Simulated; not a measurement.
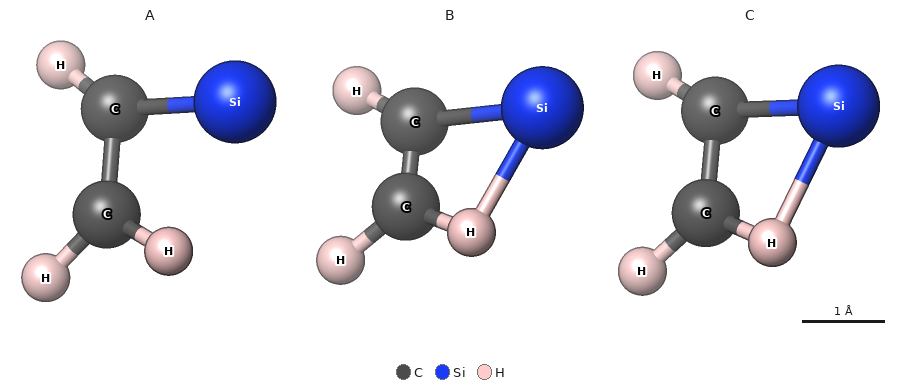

3 geometries from one relaxation of C2H3Si (charge +1), in shuffled order. A ball-and-stick model, seen from a free direction.

It is one of the separated reactants of a reaction.

The calculation used RKS PBE-D4/def2-SVP. Set-up: force threshold 0.03 eV/Å; at most 250 steps.

**Put them in the order of the run, from the start to the converged end.**

B, C, A. They are steps 0, 1, 5, at +3.900 eV, +0.230 eV relative to the last. The energy falls by 3.900 eV in 5 geometry steps. The largest force component goes from 28 to 0.016 eV/Å. An H atom moves most after the best rigid fit: 0.33 Å. By element the largest moves are H 0.33 Å, C 0.16 Å, Si 0.15 Å. Some distances before and after: C–C 1.089 → 1.356 Å, H–Si 1.757 → 2.001 Å, C–Si 1.925 → 1.822 Å, C–H 1.046 → 1.099 Å. Among the angles between lasting bonds that change: H–C–H 124.3° → 109.2°, C–C–H 117.2° → 127.4°, C–C–H 112.0° → 120.9°.

The run behind this (6 atoms in its input) took 7 s of wall time on 2 threads of Intel Xeon Platinum 8259CL. Command: `dft run in.yaml --threads 2 --pin off --events-out ev --progress --plain --max-ram 4352MiB`. The host was shared with other jobs. The program was a development build.
